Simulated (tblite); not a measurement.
# GFN1-xTB run of AlSiH5S2O (SMILES [SiH3][O][Al]([SH])[SH])

What is the energy change on altering one bond length of AlSiH5S2O at GFN1-xTB? 

The calculation is run with tblite 0.8.0.

32 further runs of the same task are left out: 32 set aside as unsound or not needed.

## 1. Starting point

AlSiH5S2O has 10 atoms, charge 0, and is taken as a singlet. SMILES: `[SiH3][O][Al]([SH])[SH]`. The coordinates come from a PBE0-D4/def2-TZVP relaxation. This is one conformer, not always the lowest.

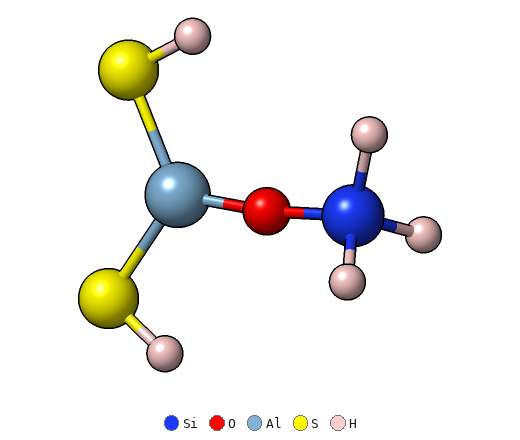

Viewed from a chosen angle; silicon blue, oxygen red, aluminium light blue, sulfur yellow, hydrogen pink.

## 2. Energy and gradient at GFN1-xTB

The input, xtb_job.py:

```python
import json
import numpy as np
from ase import Atom, Atoms
from tblite.ase import TBLite
from ase.units import Debye

molecule = Atoms([
    Atom("Si", (0.491000, -1.804000, -0.213500)),
    Atom("O", (-0.028100, -0.275200, -0.026300)),
    Atom("Al", (-0.376300, 1.351900, 0.161300)),
    Atom("S", (-2.407800, 2.004700, 0.559400)),
    Atom("S", (1.185000, 2.854100, 0.013900)),
    Atom("H", (1.976000, -1.854800, -0.141100)),
    Atom("H", (0.054600, -2.326100, -1.534800)),
    Atom("H", (-0.073200, -2.663600, 0.859700)),
    Atom("H", (-2.864900, 0.740000, 0.540400)),
    Atom("H", (2.126700, 1.921900, -0.216300)),
])
start = molecule.get_positions()

molecule.calc = TBLite(
    method="GFN1-xTB",
    charge=0,
    multiplicity=1,
    accuracy=0.1,
    spin_polarization=1.0,
    verbosity=0,
)
print(f"E: {molecule.get_potential_energy():.6f} eV")
print(f"Dipole: {np.linalg.norm(molecule.get_dipole_moment()) / Debye:.4f} D")
print("Charges:", np.round(molecule.get_charges(), 4))
print("Forces (eV/angstrom):")
for a, F in zip(molecule, molecule.get_forces()):
    print(f"{a.symbol:<2} {F[0]:11.6f} {F[1]:11.6f} {F[2]:11.6f}")
json.dump(dict(energy=molecule.get_potential_energy(), forces=molecule.get_forces().tolist(), dipole=molecule.get_dipole_moment().tolist(), charges=molecule.get_charges().tolist(),
               symbols=molecule.get_chemical_symbols(), start=start.tolist(), final=molecule.positions.tolist()), open("results.json", "w"))
```

Started as:

```console
python xtb_job.py
```

Output:

```text
E: -495.165277 eV
Dipole: 0.9801 D
Charges: [ 0.3605 -0.4654  0.4316 -0.204  -0.2041 -0.0816 -0.0781 -0.0784  0.1597
  0.1598]
Forces (eV/angstrom):
Si    0.076245   -0.345561   -0.036330
O     0.447402   -1.497940   -0.181738
Al   -0.512192    2.157663    0.255339
S     0.425816   -0.826864   -0.137586
S    -0.044788   -0.946799   -0.066226
H    -0.507749    0.043987   -0.022996
H     0.132821    0.206073    0.444443
H     0.172452    0.322179   -0.354412
H     0.026925    0.469149    0.031240
H    -0.216932    0.418111    0.068266
```

Run time: 0.87 s. Hardware: 1 thread of Intel Xeon at 2.50GHz (Skylake/Cascade Lake), shared host.

## 3. The distorted shape at the same level

The input, input.xyz:

```xyz
10
start geometry
Si     0.556472    -1.725671    -0.015269
O      0.037372    -0.196871     0.171931
Al    -0.310828     1.430229     0.359531
S     -2.342328     2.083029     0.757631
S      1.250472     2.932429     0.212131
H      2.041472    -1.776471     0.057131
H      0.054600    -2.326100    -1.534800
H     -0.007728    -2.585271     1.057931
H     -2.799428     0.818329     0.738631
H      2.192172     2.000229    -0.018069
```

The input, job.py:

```python
"""GFN1-xTB energy and gradient"""
import json
import numpy as np
from tblite.interface import Calculator
from tblite.interface import symbols_to_numbers

symbols = list(map(str, np.loadtxt("input.xyz", skiprows=2, usecols=0, dtype=str, ndmin=1)))
numbers = np.array(symbols_to_numbers(symbols))
positions = np.loadtxt("input.xyz", skiprows=2, usecols=(1, 2, 3), ndmin=2) / 0.52917721

calc = Calculator("GFN1-xTB", numbers, positions, charge=0, uhf=0)
calc.set("accuracy", 0.1)
calc.add("spin-polarization", 1.0)
result = calc.singlepoint()

print(f"Energy: {result.get('energy') * 2625.4996:.8f} kJ/mol")
eps = np.atleast_2d(result.get("orbital-energies")) * 27.211386
occ = np.atleast_2d(result.get("orbital-occupations"))
filled = occ.sum(axis=0) if eps.shape[0] == 1 else occ[0]
homo = np.nonzero(filled > 0.5)[0].max()
print(f"HOMO {eps[0, homo]:.4f} eV")
if homo + 1 < eps.shape[1]:
    print(f"LUMO {eps[0, homo + 1]:.4f} eV, gap {eps[0, homo + 1] - eps[0, homo]:.4f} eV")
mu = result.get("dipole") * 2.541746
print(f"Dipole moment: {np.linalg.norm(mu):.4f} D, components " + " ".join(f"{c:.4f}" for c in mu))
q = result.get("charges")
g = result.get("gradient")
print("atom     charge      dE/dx        dE/dy        dE/dz   (Eh/bohr)")
for i, s in enumerate(symbols):
    print(f"{s:<2}{i + 1:<3} {q[i]:9.4f} {g[i, 0]:12.7f} {g[i, 1]:12.7f} {g[i, 2]:12.7f}")
print(f"gradient norm {np.linalg.norm(g):.6f} Eh/bohr")
out = {k: np.asarray(result.get(k)).tolist() for k in ("energy", "gradient", "charges", "dipole", "orbital-energies", "orbital-occupations")}
out.update(symbols=symbols, positions=(positions * 0.529177210903).tolist())
json.dump(out, open("results.json", "w"))
```

Started as:

```console
python job.py
```

Output:

```text
------------------------------------------------------------
  cycle        total energy    energy error   density error
------------------------------------------------------------
      1     -18.01090820411  -1.8088562E+01   3.4724878E-01
      2     -18.18118598212  -1.7027778E-01   1.5926442E-01
      3     -18.18331950224  -2.1335201E-03   6.5722034E-02
      4     -18.18343112582  -1.1162357E-04   7.2767096E-03
      5     -18.18349041369  -5.9287871E-05   2.1189853E-03
      6     -18.18349592344  -5.5097487E-06   3.6934014E-04
      7     -18.18349651654  -5.9310591E-07   5.3371397E-05
      8     -18.18349652547  -8.9266265E-09   1.4436929E-05
      9     -18.18349652627  -8.0042639E-10   5.8402207E-06
     10     -18.18349652641  -1.3497825E-10   2.4349181E-06
     11     -18.18349652643  -2.4215296E-11   1.2927249E-06
------------------------------------------------------------

 total:                                   0.033 sec
Energy: -47740.76285674 kJ/mol
HOMO -11.5942 eV
LUMO -6.8171 eV, gap 4.7771 eV
Dipole moment: 0.9928 D, components 0.4132 -0.8143 0.3898
atom     charge      dE/dx        dE/dy        dE/dz   (Eh/bohr)
Si1      0.3771    0.0087148    0.0159201    0.0291583
O 2     -0.4634   -0.0092087    0.0317078    0.0045968
Al3      0.4288    0.0100839   -0.0418762   -0.0046885
S 4     -0.2044   -0.0083288    0.0161321    0.0026411
S 5     -0.2045    0.0008527    0.0184751    0.0012524
H 6     -0.0756    0.0104495   -0.0004663    0.0025029
H 7     -0.1042   -0.0138944   -0.0169090   -0.0423308
H 8     -0.0724   -0.0023724   -0.0056959    0.0087433
H 9      0.1595   -0.0005149   -0.0091365   -0.0005773
H 10     0.1592    0.0042181   -0.0081513   -0.0012982
gradient norm 0.086715 Eh/bohr
```

It took 0.53 s on 1 thread of Intel Xeon at 2.50GHz (Skylake/Cascade Lake), shared host.

## 4. Results

Level: GFN1-xTB.

| quantity | value |
| --- | --- |
| first shape: total energy | -18.19699 Eh |
| first shape: dipole moment | 0.98 D |
| first shape: largest force on an atom | 2.232 eV/Å |
| distorted shape: total energy | -18.18350 Eh |
| distorted shape: dipole moment | 0.99 D |
| distorted shape: HOMO energy | -11.59 eV |
| distorted shape: LUMO energy | -6.82 eV |
| distorted shape: HOMO–LUMO gap | 4.78 eV |
| distorted shape: largest force on an atom | 2.450 eV/Å |
| energy change with the Si1–H7 bond stretched from 1.486 to 1.709 Å | 0.367 eV |

With the Si1–H7 bond stretched from 1.486 to 1.709 Å the energy rises by 0.37 eV (8.5 kcal/mol). The first shape isn't relaxed at this level, so the change isn't measured from a minimum. The largest force (first shape) is 2.23 eV/Å: the shape isn't a stationary point for this species at this level.
